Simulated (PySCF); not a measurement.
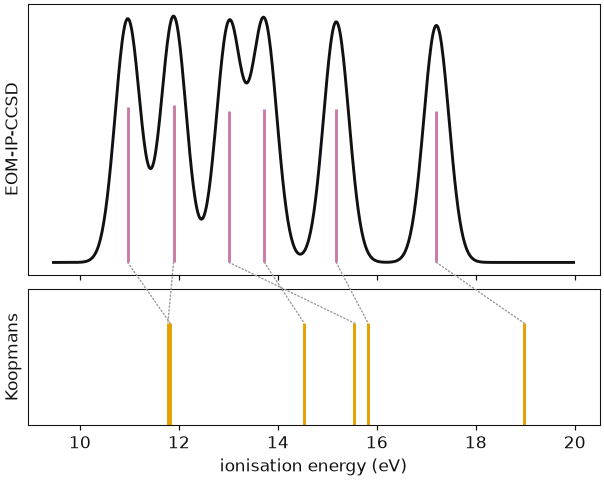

Valence photoelectron lines of C₂H₂N₂ (N-cyanomethanimine), SMILES C=NC#N: vertical EOM-IP-CCSD/aug-cc-pVDZ (frozen core, PySCF 2.14.0, at a PBE0-D3(BJ)/def2-SVP geometry (no frequency check); 6 lines, one for each of the 6 highest orbitals, so a line of a deeper orbital can be missing among them) above, Hartree-Fock orbital energies with the sign turned below, non-relativistic; dotted lines join each line to its leading orbital. Stick heights are one-hole weights (summed over degenerate lines), not cross-sections; Gaussian width 0.60 eV.

### Do correlation and relaxation change the order of the lines?

Yes: in order of rising energy the holes are HOMO−1, HOMO, HOMO−3, HOMO−2, HOMO−4, HOMO−5.

### List the lines.

```csv
hole,EOM-IP-CCSD (eV),Koopmans (eV),one-hole weight
HOMO-1,10.97,11.82,0.95
HOMO,11.89,11.78,0.96
HOMO-3,13.01,15.55,0.93
HOMO-2,13.73,14.53,0.94
HOMO-4,15.18,15.82,0.94
HOMO-5,17.20,18.98,0.92
```

Note: small basis, so the lines can lie some tenths of an eV too low.

Cost: the PySCF run behind this (6 atoms in its input) needed 6.7 min of wall time on one thread (processor not recorded).
